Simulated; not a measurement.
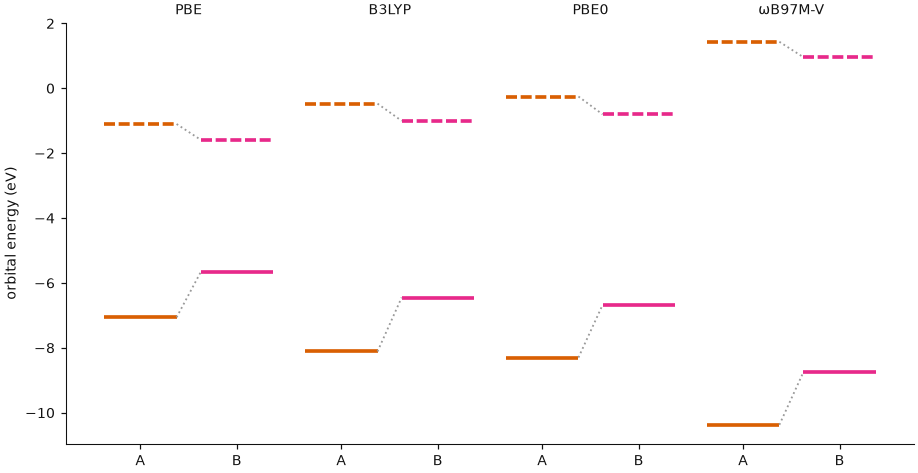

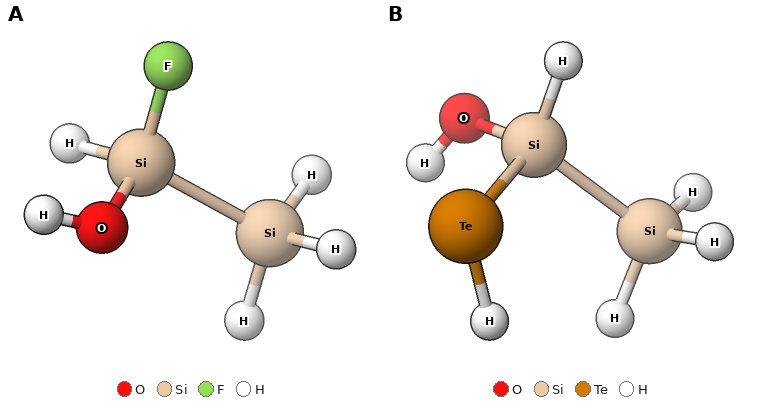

One change: A, Si₂H₅OF (SMILES O[Si@@H](F)[SiH3]), becomes B, Si₂H₆TeO (SMILES O[Si@H]([SiH3])[TeH]). F on Si is replaced by TeH. HOMO (solid) and LUMO (dashed) computed in def2-TZVPP at PBE0-D4/def2-TZVP geometries, both minima by their frequencies, gas phase. Empty levels above zero depend strongly on the basis.

Question: What does the change do to HOMO and LUMO?

Answer: PBE: the HOMO rises by 1.39 eV, the LUMO falls by 0.49 eV, and the separation goes from 5.96 to 4.08 eV. B3LYP: the HOMO rises by 1.66 eV, the LUMO falls by 0.53 eV, and the separation goes from 7.64 to 5.45 eV. PBE0: the HOMO rises by 1.62 eV, the LUMO falls by 0.55 eV, and the separation goes from 8.05 to 5.88 eV. ωB97M-V: the HOMO rises by 1.63 eV, the LUMO falls by 0.48 eV, and the separation goes from 11.81 to 9.70 eV.

Question: Do the functionals agree on the effect?

Answer: They agree on the direction for both levels; the HOMO shift lies between 1.39 and 1.66 eV and the LUMO shift between −0.55 and −0.48 eV, while the separations themselves differ by up to 5.8 eV between functionals.

Note: core potentials past krypton; spin-orbit coupling is left out, and with Te it can shift these values.
